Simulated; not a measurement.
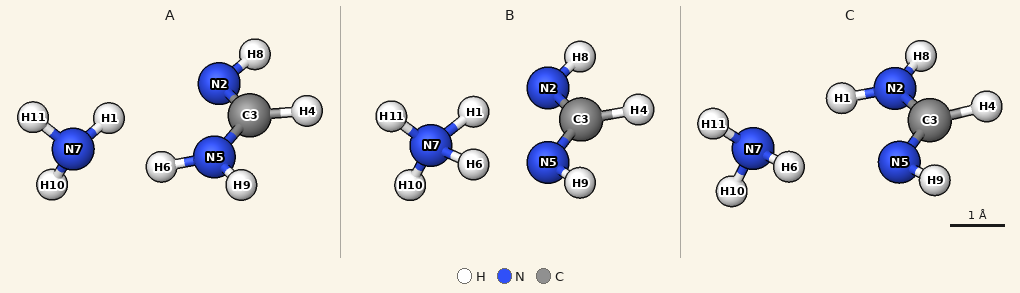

Three geometries of CH₇N₃: a saddle point and the two relaxed ends that it joins, in shuffled order. The picture is a ball-and-stick view, seen from a free direction. Sticks join atoms that are closer than about 1.2 times the sum of their covalent radii (a little more with hydrogen).

Stationary points at PBE0-D4/def2-TZVP, single-point energies with CCSD(T)/CBS, PBE-D4, wB97X-V (def2-TZVPP where no basis is named). The energies are electronic, without zero-point or thermal terms, and both ends are the relaxed geometries reached downhill from the saddle, with any fragments still in contact. CCSD(T)/CBS stands for a frozen-core estimate: MP2 correlation extrapolated from def2-TZVPP and def2-QZVPP, CCSD(T) minus MP2 from the smaller set.

**Identify the saddle point and describe the reaction.**

Frame B is the saddle point. From C over the saddle to A, bonds form: H1–N7 (2.02 → 1.15 → 1.02 Å), N5–H6 (2.16 → 1.47 → 1.02 Å). Bonds break: H1–N2 (1.02 → 1.47 → 2.17 Å), H6–N7 (1.02 → 1.15 → 2.02 Å). The saddle has one imaginary mode, 938i cm⁻¹. The end C keeps a soft imaginary mode of 71i cm⁻¹, so it isn't quite a minimum. With CCSD(T)/CBS the barrier is 0.99 eV from C and 0.99 eV from A, and A lies 0.00 eV below C.

| level | barrier from C (eV) | barrier from A (eV) | A less C (eV) |
| --- | --- | --- | --- |
| CCSD(T)/CBS | 0.99 | 0.99 | 0.00 |
| PBE-D4 | 0.68 | 0.69 | 0.00 |
| wB97X-V | 0.98 | 0.98 | 0.00 |

Against CCSD(T)/CBS, wB97X-V comes closest on the barrier from C (−0.01 eV) and PBE-D4 misses most (−0.31 eV).

Wall time of the runs with 11 atoms in the input, where recorded: PBE-D4/def2-TZVPP (3 runs), 1.1 to 1.2 s each; wB97X-V/def2-TZVPP (3 runs), 3.6 s each; PBE0-D4/def2-TZVP vibrational analysis (3 runs), 59 to 62 s each. They ran on 4 threads (processor not recorded). This isn't a like-for-like benchmark. The program was a development build.
